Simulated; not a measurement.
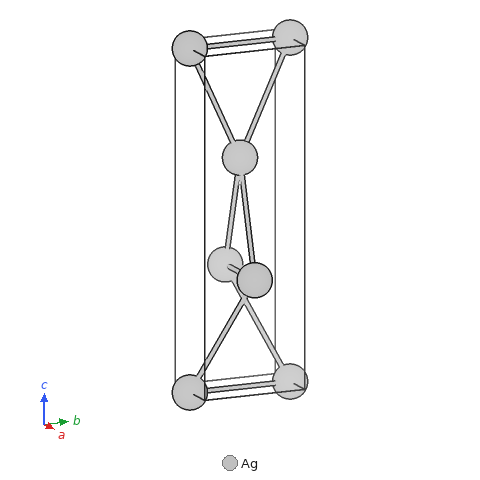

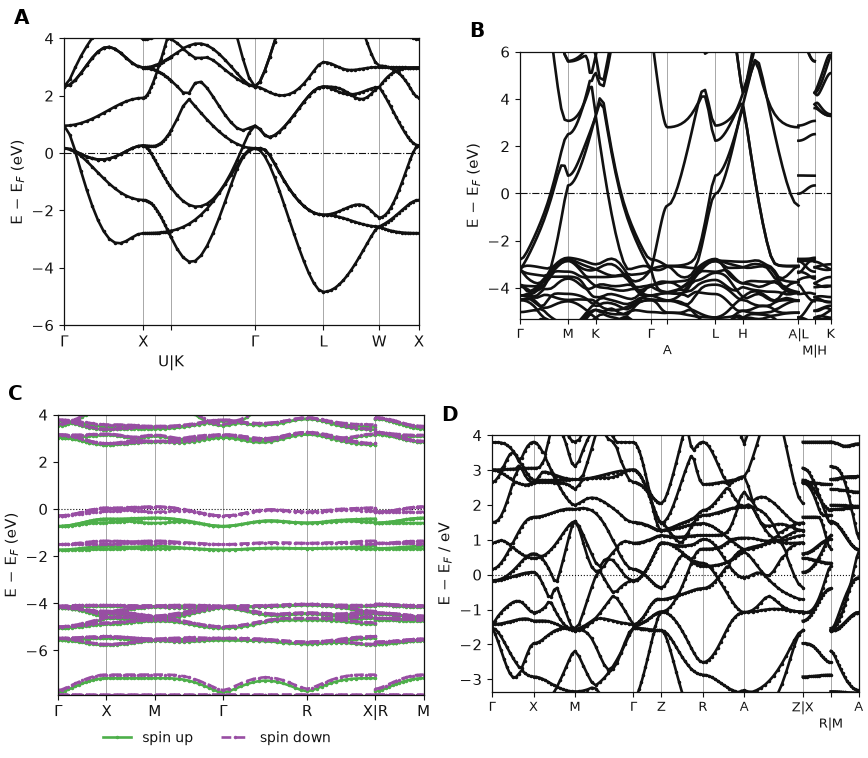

The first picture shows a structure, the second four computed band structures of different materials (energies from the Fermi level, put mid-gap where there is a gap). The structure was calculated with DFT PBE, scalar-relativistic, plane waves, PAW, no spin polarisation.

Q: Which plot belongs to the structure shown?

A: B. The structure is Ag, space group P6_422 (No. 181), 3 atoms in the cell, and the calculation gives a metal. The others: A is ZrGe, space group Fm-3m, 2 atoms in the cell (PBEsol, metal); C is GaPtC₄N₄, space group P-43m, 10 atoms in the cell (PBE, half-metal); D is MgTi₂N, space group P4/mmm (No. 123), 4 atoms in the cell (PBE, metal).

Timing: 4 timed runs behind this (inputs of 2 to 10 atoms) took 26 s to 6.2 min of wall time each, on one thread of various Arm Neoverse processors. The hosts were shared, and the program was a development build.
